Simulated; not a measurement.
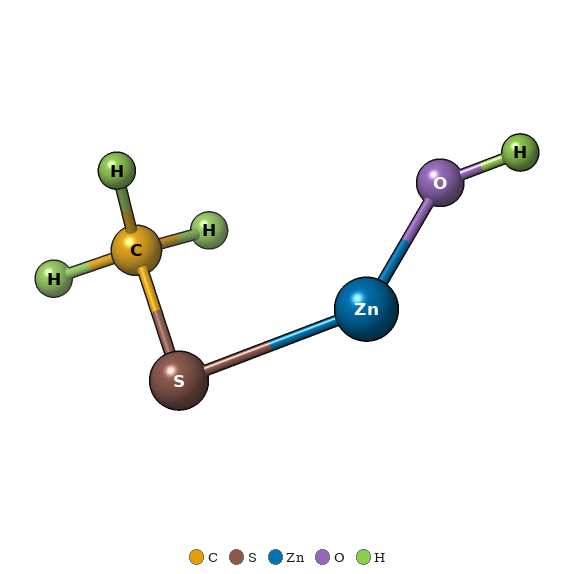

The structure as it stands in the input.

The calculation was set up as follows.

```yaml
crystal:
  periodic: [false, false, false]
  atoms:
    - {symbol: C, position_ang: [0.107800, 1.229860, 0.557710]}
    - {symbol: S, position_ang: [-1.497340, 0.419140, 0.863850]}
    - {symbol: Zn, position_ang: [-0.960790, -1.478590, -0.186990]}
    - {symbol: O, position_ang: [0.455020, -1.784360, -1.155650]}
    - {symbol: H, position_ang: [-0.041450, 2.276400, 0.805750]}
    - {symbol: H, position_ang: [0.867460, 0.801340, 1.204820]}
    - {symbol: H, position_ang: [0.387770, 1.132130, -0.486920]}
    - {symbol: H, position_ang: [0.681530, -2.595920, -1.602580]}
basis:
  gaussian: {orbitals: def2-TZVP}
hamiltonian: {xc: pbe0, dispersion: d4}
relax: {f_tol: 0.005, max_steps: 150}
```

Command:

```sh
dft run in.yaml --threads 4 --pin off --events-out ev --progress --plain --max-ram 10444MiB
```

What the program printed (its end):

```
1319 factors; their error is unknown
mean field -62393.38239165 eV, -2292.9145111395 hartree, gradient 2.0e-5 eV, S^2 0.000000; 1 other end points of the search recorded, 0 dependent functions left out
the calculation of the forces begins
reference -62393.38242534 eV, -2292.9145123775 hartree; 32, 32 occupied and 139, 139 virtual orbitals, 1319 factors
Total energy: -62393.50442107 eV, -2292.9189956382 hartree
Atom 0 at     0.069232     1.486320     0.714804 Å, force    -0.000159     0.000358    -0.001383 eV/Å
Atom 1 at    -1.330950     0.328261     0.553689 Å, force    -0.000100     0.000122     0.000894 eV/Å
Atom 2 at    -0.483513    -1.255587    -0.623236 Å, force    -0.000126     0.000135    -0.000349 eV/Å
Atom 3 at     0.167538    -2.516649    -1.689727 Å, force     0.000278     0.000595    -0.000806 eV/Å
Atom 4 at    -0.299553     2.327245     1.302137 Å, force     0.000149    -0.000079     0.000444 eV/Å
Atom 5 at     0.907578     1.036782     1.244597 Å, force    -0.000236    -0.000517    -0.000144 eV/Å
Atom 6 at     0.398706     1.859810    -0.253388 Å, force     0.000080     0.000187     0.000438 eV/Å
Atom 7 at     0.570961    -3.266182    -1.248885 Å, force     0.000114    -0.000801     0.000906 eV/Å
Dipole moment:     0.302159     0.064870     0.269604 e Å
```

The PBE0-D4/def2-TZVP relaxation behind this (8 atoms in its input) needed 35 s of wall time on 4 threads of Intel Xeon Platinum 8488C. The host was shared, so the time is rough. The program was a development build.
